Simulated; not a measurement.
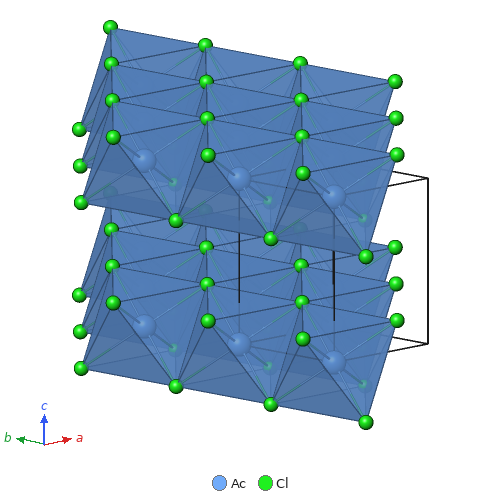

Polyhedra are drawn about Ac (bonds: Ac–Cl below 3.6 Å); other atoms are plain spheres.

AcCl₂ (space group P-3m1, No. 164): the input geometry of an electronic-structure calculation (not necessarily at equilibrium); the starting structure was generated, so it need not be a known form of this composition.

Sharing among the drawn polyhedra:

```csv
site,polyhedron,corner-sharing neighbours,edge-sharing,face-sharing,bond (Å)
Ac,AcCl6 octahedron,0,6,0,3.18
```

They form layers of edge-sharing octahedra parallel to (001).

Run time: the PBEsol single point behind this (3 atoms in its input) needed 2.6 s (wall time) on 4 threads (processor not recorded). The program was a development build.
